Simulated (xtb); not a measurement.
## C$_{3}$H$_{9}$B: geometry relaxation (part 1 of 3)

The run: geometry relaxation of C$_{3}$H$_{9}$B. Method and program: GFN2-xTB (xtb 6.7.1).

The geometry comes from this level: PBE0-D4/def2-TZVP.

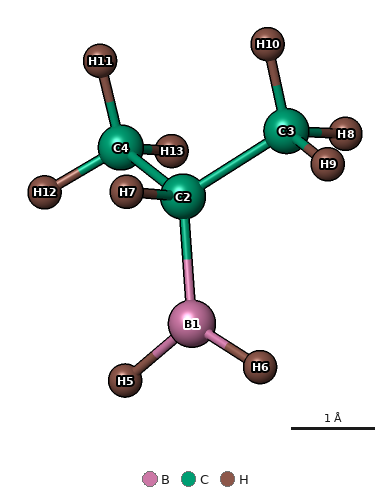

**Figure 1.** The starting structure (ball-and-stick view, seen at a tilt; atoms are numbered from 1 in the order of the input).

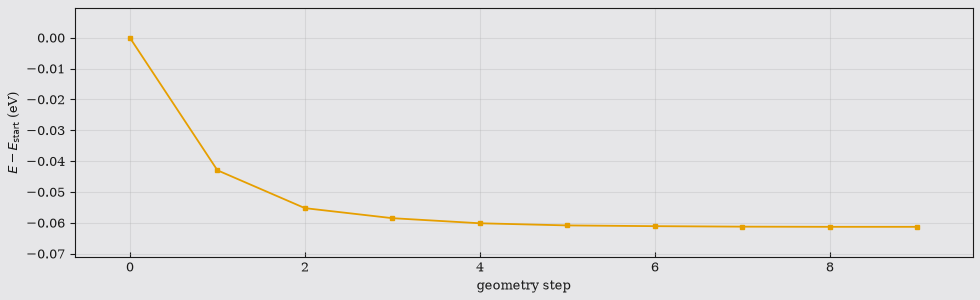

**Figure 2.** Progress of the relaxation, step by step (steps are counted from 0).

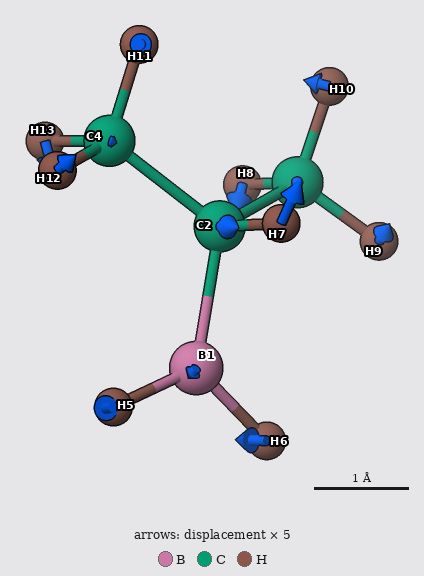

**Figure 3.** The starting structure with the displacements as blue arrows, magnified 5 times (ball-and-stick view, seen at a tilt). The two geometries are laid on each other by the best rigid fit. The atom that moves furthest after the best rigid fit is H7 (0.11 Å). Largest moves by element: H 0.11 Å, C 0.07 Å, B 0.03 Å. Among the contacts that change: B1–H5 1.199 → 1.169 Å, B1–C2 1.546 → 1.574 Å, C2–H7 1.119 → 1.104 Å, C2–C3 1.524 → 1.534 Å. Among the angles that change: B1–C2–H7 93.7° → 102.5°, C3–C2–C4 112.3° → 109.7°. Over 9 geometry steps the energy falls by 0.061 eV. (Atoms are counted from 1 in the order of the input.)

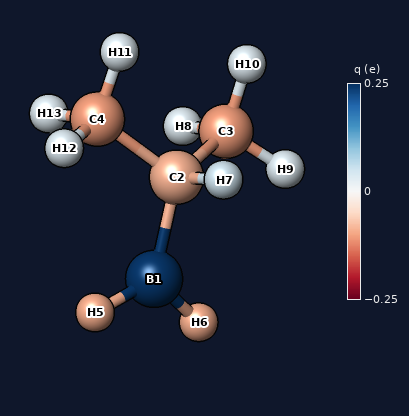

**Figure 4.** Mulliken charges, as the colour of each atom (ball-and-stick view, seen at a tilt; atoms are numbered from 1 in the order of the input). By element: B +0.24, C −0.10 to −0.09 and H −0.09 to +0.05 e.

The input that produced these results follows, with the program's output.

Input file (mol.coord):
```
$coord
     -2.240270320744      2.108178464633     -0.089195073082  b
      0.054424112389      0.327867482623     -0.405346253732  c
      2.137847164789      0.521375437784      1.574708779651  c
     -0.502856121763     -2.399763205662     -1.145740949361  c
     -4.189333845683      1.673163510744     -1.161425676195  h
     -2.037313734959      4.053651509935      1.055789985828  h
      0.753622778501      1.312981711390     -2.141626617038  h
      1.547874668681     -0.388716663836      3.334610719515  h
      2.592893215599      2.485367799108      2.013314213176  h
      3.870537048459     -0.419519199667      0.952799912036  h
      1.198464308238     -3.375050858582     -1.799964133706  h
     -1.922985304419     -2.509556293503     -2.638624587815  h
     -1.224542528757     -3.455364218878      0.478478654755  h
$end
```

File .CHRG:
```
0
```

File .UHF:
```
0
```

Command:
```bash
xtb mol.coord --gfn2 --opt vtight -P 1 | tee xtb.out
```

The program's output:
```
* xtb version 6.7.1
   ID    Z sym.   atoms
    1    5 b      1
    2    6 c      2-4
    3    1 h      5-13

           -------------------------------------------------
          |                Calculation Setup                |
           -------------------------------------------------

          program call               : xtb mol.coord --gfn2 --opt vtight -P 1
          coordinate file            : mol.coord
          omp threads                :                     1

           -------------------------------------------------
          |                 G F N 2 - x T B                 |
           -------------------------------------------------

      * Hamiltonian:
        H0-scaling (s, p, d)           1.850000    2.230000    2.230000
        zeta-weighting                 0.500000
      * Dispersion:
        s8                             2.700000
        a1                             0.520000
        a2                             5.000000
        s9                             5.000000
      * Repulsion:
        kExp                           1.500000    1.000000
        rExp                           1.000000
      * Coulomb:
        alpha                          2.000000
        third order                    shell-resolved
        anisotropic                    true
        a3                             3.000000
        a5                             4.000000
        cn-shift                       1.200000
        cn-exp                         4.000000
        max-rad                        5.000000

          ...................................................
          :                      SETUP                      :
          :.................................................:
          :  # basis functions                  25          :
          :  # atomic orbitals                  25          :
          :  # shells                           17          :
          :  # electrons                        24          :
          :  max. iterations                   250          :
          :  Hamiltonian                  GFN2-xTB          :
          :  restarted?                      false          :
          :  GBSA solvation                  false          :
          :  PC potential                    false          :
          :  electronic temp.          300.0000000     K    :
          :  accuracy                    1.0000000          :
          :  -> integral cutoff          0.2500000E+02      :
          :  -> integral neglect         0.1000000E-07      :
          :  -> SCF convergence          0.1000000E-05 Eh   :
          :  -> wf. convergence          0.1000000E-03 e    :
          :  Broyden damping             0.4000000          :
          :  net charge                          0          :
          :  unpaired electrons                  0          :
          ...................................................

 iter      E             dE          RMSdq      gap      omega  full diag
   1    -12.2169597 -0.122170E+02  0.670E+00    5.84       0.0  T
   2    -12.3819402 -0.164981E+00  0.457E+00    3.31       1.0  T
   3    -12.3856097 -0.366946E-02  0.228E+00    4.58       1.0  T
   4    -12.3893888 -0.377910E-02  0.806E-01    3.86       1.0  T
   5    -12.3975696 -0.818086E-02  0.246E-01    4.30       1.0  T
   6    -12.3976894 -0.119797E-03  0.567E-02    4.24       1.0  T
   7    -12.3976941 -0.464161E-05  0.158E-02    4.23       1.8  T
   8    -12.3976941 -0.704449E-07  0.790E-03    4.23       3.5  T
   9    -12.3976942 -0.502417E-07  0.178E-03    4.23      15.6  T
  10    -12.3976942 -0.264258E-07  0.102E-03    4.23      27.2  T
  11    -12.3976942 -0.185795E-07  0.551E-05    4.23     503.1  T
  12    -12.3976942  0.101346E-09  0.853E-05    4.23     325.3  T

   *** convergence criteria satisfied after 12 iterations ***

         #    Occupation            Energy/Eh            Energy/eV
      -------------------------------------------------------------
         1        2.0000           -0.6095620             -16.5870
       ...           ...                  ...                  ...
         6        2.0000           -0.4783246             -13.0159
         7        2.0000           -0.4704429             -12.8014
         8        2.0000           -0.4572065             -12.4412
         9        2.0000           -0.4375076             -11.9052
        10        2.0000           -0.4305514             -11.7159
        11        2.0000           -0.4179511             -11.3730
        12        2.0000           -0.3961760             -10.7805 (HOMO)
        13                         -0.2407837              -6.5521 (LUMO)
        14                          0.0967586               2.6329
        15                          0.1123977               3.0585
        16                          0.1273367               3.4650
        17                          0.1719534               4.6791
       ...                                ...                  ...
        25                          0.3679297              10.0119
      -------------------------------------------------------------
                  HL-Gap            0.1553923 Eh            4.2284 eV
             Fermi-level           -0.3184798 Eh           -8.6663 eV

 SCC (total)                   0 d,  0 h,  0 min,  0.008 sec
 SCC setup                      ...        0 min,  0.000 sec (  1.349%)
 Dispersion                     ...        0 min,  0.000 sec (  0.856%)
 classical contributions        ...        0 min,  0.000 sec (  0.307%)
 integral evaluation            ...        0 min,  0.001 sec ( 10.733%)
 iterations                     ...        0 min,  0.004 sec ( 53.949%)
 molecular gradient             ...        0 min,  0.002 sec ( 30.514%)
 printout                       ...        0 min,  0.000 sec (  2.130%)

         :::::::::::::::::::::::::::::::::::::::::::::::::::::
         ::                     SUMMARY                     ::
         :::::::::::::::::::::::::::::::::::::::::::::::::::::
         :: total energy             -12.223978959366 Eh    ::
         :: gradient norm              0.034408398211 Eh/a0 ::
         :: HOMO-LUMO gap              4.228438387812 eV    ::
         ::.................................................::
         :: SCC energy               -12.397687226695 Eh    ::
         :: -> isotropic ES            0.020394602933 Eh    ::
         :: -> anisotropic ES          0.006898599048 Eh    ::
         :: -> anisotropic XC          0.006047799517 Eh    ::
         :: -> dispersion             -0.005861242920 Eh    ::
         :: repulsion energy           0.173708267329 Eh    ::
         :: add. restraining           0.000000000000 Eh    ::
         :: total charge              -0.000000000000 e     ::
         :::::::::::::::::::::::::::::::::::::::::::::::::::::

      -----------------------------------------------------------
     |                   =====================                   |
     |                        A N C O P T                        |
     |                   =====================                   |
     |               Approximate Normal Coordinate               |
     |                Rational Function Optimizer                |
      -----------------------------------------------------------
      -----------------------------------------------------------
     |                   =====================                   |
     |                        A N C O P T                        |
     |                   =====================                   |
     |               Approximate Normal Coordinate               |
     |                Rational Function Optimizer                |
      -----------------------------------------------------------

          ...................................................
          :                      SETUP                      :
          :.................................................:
          :   optimization level         verytight          :
          :   max. optcycles                   260          :
          :   ANC micro-cycles                  20          :
          :   degrees of freedom                33          :
          :.................................................:
          :   RF solver                   davidson          :
          :   write xtbopt.log                true          :
          :   linear?                        false          :
          :   energy convergence         0.1000000E-06 Eh   :
          :   grad. convergence          0.2000000E-03 Eh/α :
          :   maxmium RF displ.          1.0000000          :
          :   Hlow (freq-cutoff)         0.1000000E-01      :
          :   Hmax (freq-cutoff)         5.0000000          :
          :   S6 in model hess.         20.0000000          :
          ...................................................

generating ANC from exact Hessian ...
Using Lindh-Hessian (1995)
 Shifting diagonal of input Hessian by    5.9443726421371280E-003
 Lowest  eigenvalues of input Hessian
    0.000000    0.000000    0.000000    0.000000    0.000000    0.000000
    0.010000    0.012567    0.014131    0.014677    0.017012    0.018848
    0.039166    0.050653    0.051360    0.054552    0.062455    0.063665
 Highest eigenvalues
    1.083946    1.092562    1.104496    1.113043    1.245905    1.266100

........................................................................
.............................. CYCLE    1 ..............................
........................................................................

 iter      E             dE          RMSdq      gap      omega  full diag
   1    -12.3976942 -0.123977E+02  0.524E-06    4.23       0.0  T
   2    -12.3976942 -0.143885E-12  0.271E-06    4.23   10235.3  T
   3    -12.3976942 -0.426326E-13  0.128E-06    4.23   21627.1  T
     SCC iter.                  ...        0 min,  0.001 sec
     gradient                   ...        0 min,  0.002 sec
 * total energy  :   -12.2239790 Eh     change       -0.1094680E-09 Eh
   gradient norm :     0.0344083 Eh/α   predicted     0.0000000E+00 (-100.00%)
   displ. norm   :     0.1480698 α      lambda       -0.2386703E-02
   maximum displ.:     0.0903345 α      in ANC's #6, #11, #5, ...

........................................................................
.............................. CYCLE    2 ..............................
........................................................................
```

The xtb run behind this (13 atoms in its input) took 0.12 s (wall time) on one thread of Intel Xeon at 2.7 GHz. The host was shared with other jobs, which can slow a run.
